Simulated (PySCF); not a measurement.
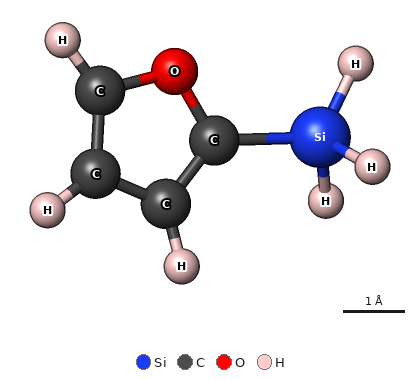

Figure 1. The structure (ball-and-stick view, seen at a tilt).

**NMR shielding calculation of C4H6OSi**

- system: C4H6OSi, SMILES [SiH3]c1ccco1
- method: GIAO PBE0/pcSseg-1 NMR shielding, non-relativistic, gas phase (PySCF 2.14.0)

The geometry comes from this level: GFN2-xTB, MD frame at 800 fs, 300 K. It belongs to a series of runs on one base structure; here: MD frame at 800 fs, 300 K. Figures and captions count atoms from 1; the log counts them from 0 in places.

Input file:
```
{"job": {"kind": "nmr", "xc": "PBE0", "basis": "pcSseg-1", "pop": false}, "charge": 0, "multiplicity": 1}
Si     1.524000     0.414100    -0.101500
C     -0.298300     0.030300    -0.007000
C     -0.986900    -1.162800    -0.034600
C     -2.327100    -0.928100     0.262300
C     -2.464000     0.431300     0.431400
O     -1.203000     0.995600     0.318200
H      2.010500     1.770200    -0.213300
H      2.073600    -0.373900    -1.288300
H      2.138100    -0.191700     1.143500
H     -0.569500    -2.143000    -0.110800
H     -3.090600    -1.694100     0.336000
H     -3.251300     1.130100     0.605000
```

The first line tells a small driver script what to run in PySCF; the rest is the geometry in Å.

Hardware: 1 CPU thread, shared host.

Run as:
```bash
OMP_NUM_THREADS=1 python <driver script> task.json out
```

Output:
```
coarse grid: 10776 points
cycle   1  E = -520.1967208476  dE =  8.872e-01  |g| = 4.226e-01  |ddm| = 3.215e+00
cycle   2  E = -520.1741630255  dE =  2.256e-02  |g| = 5.595e-01  |ddm| = 7.031e-01
cycle   3  E = -520.2348316145  dE = -6.067e-02  |g| = 7.499e-02  |ddm| = 3.660e-01
cycle   4  E = -520.2355301371  dE = -6.985e-04  |g| = 4.130e-02  |ddm| = 6.986e-02
cycle   5  E = -520.2358964186  dE = -3.663e-04  |g| = 1.156e-02  |ddm| = 4.129e-02
cycle   6  E = -520.2359271733  dE = -3.075e-05  |g| = 3.787e-03  |ddm| = 1.314e-02
cycle   7  E = -520.2359306895  dE = -3.516e-06  |g| = 3.839e-04  |ddm| = 3.428e-03
final grid: 100200 points
cycle   8  E = -520.2818121112  dE = -1.124e-05  |g| = 1.149e-02  |ddm| = 2.468e-02
cycle   9  E = -520.2817612129  dE =  5.090e-05  |g| = 2.012e-02  |ddm| = 1.805e-02
cycle  10  E = -520.2818360370  dE = -7.482e-05  |g| = 2.073e-03  |ddm| = 1.263e-02
cycle  11  E = -520.2818371207  dE = -1.084e-06  |g| = 2.778e-04  |ddm| = 2.058e-03
cycle  12  E = -520.2818371336  dE = -1.286e-08  |g| = 1.332e-04  |ddm| = 2.812e-04
cycle  13  E = -520.2818371380  dE = -4.399e-09  |g| = 1.993e-05  |ddm| = 1.255e-04
cycle  14  E = -520.2818371380  dE = -7.549e-11  |g| = 8.456e-06  |ddm| = 2.778e-05
```

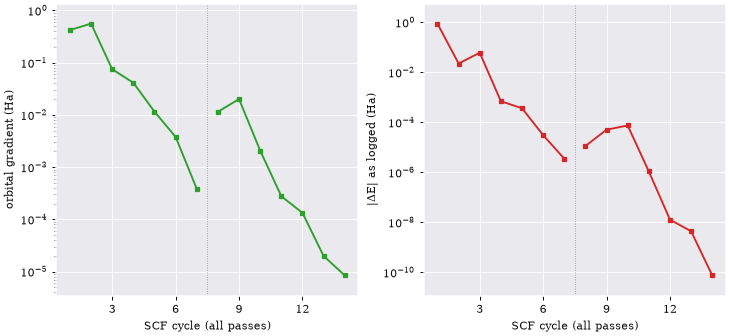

Figure 2. Convergence of the self-consistent field: orbital gradient and size of the energy change against the SCF cycle. The dotted line marks the change from a coarse to the final integration grid. The first 7 cycles use a coarse grid, the final grid takes over at cycle 8, and the field converges after 14 cycles in all.

```
converged SCF energy = -520.2818371380

GIAO shielding tensors (ppm)
atom      isotropic    diamagn.    paramagn.     s11        s22        s33       span
  0 Si     435.936     879.642    -443.705    401.454    440.417    465.938     64.484
  1 C       32.404     255.388    -222.984    -41.011     27.445    110.778    151.789
  2 C       56.468     254.429    -197.960    -41.354     56.899    153.860    195.214
  3 C       67.521     257.193    -189.672    -20.998     60.362    163.200    184.198
  4 C       26.218     252.195    -225.977    -45.948     24.575    100.028    145.976
  5 O      -18.316     397.169    -415.485   -180.624   -107.084    232.761    413.385
  6 H       27.241      28.546      -1.305     23.732     25.867     32.125      8.394
  7 H       26.376      28.006      -1.630     22.949     25.254     30.924      7.976
  8 H       26.502      28.050      -1.548     23.047     24.937     31.522      8.475
  9 H       24.746      32.806      -8.059     22.449     24.216     27.574      5.125
 10 H       24.631      30.239      -5.608     22.656     25.327     25.910      3.255
 11 H       23.553      29.800      -6.247     21.308     23.388     25.964      4.656
```

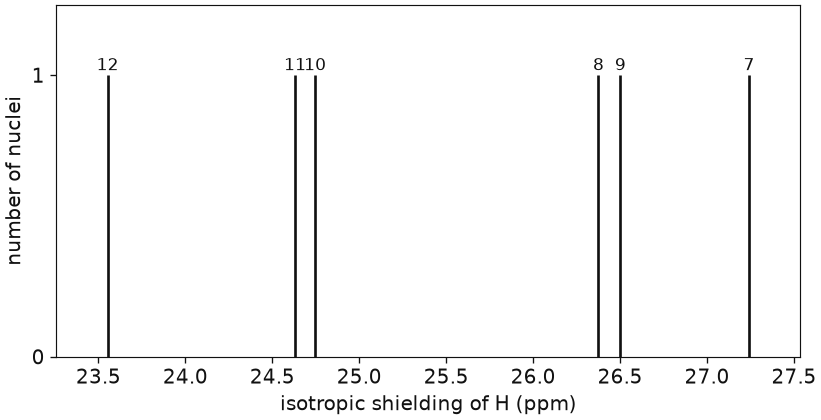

Figure 3. Isotropic shieldings of the hydrogen nuclei in this fixed geometry, labelled by atom number; shielding grows to the right, so chemical shift grows to the left. The least shielded is H12 (23.6 ppm), the most shielded H7 (27.2 ppm).

Key numbers:

```csv
quantity,value
outcome,converged
total energy,−520.281837 hartree
HOMO,−6.71 eV
LUMO,−0.44 eV
dipole moment,0.93 D
"isotropic shielding, Si",435.9 ppm
"isotropic shielding, C",26.2 to 67.5 ppm
"isotropic shielding, O",−18.3 ppm
"isotropic shielding, H",23.6 to 27.2 ppm
wall time,19 s
peak memory,0.69 GiB
```

Hardware used: one thread of AMD EPYC. The machine was shared with other jobs.
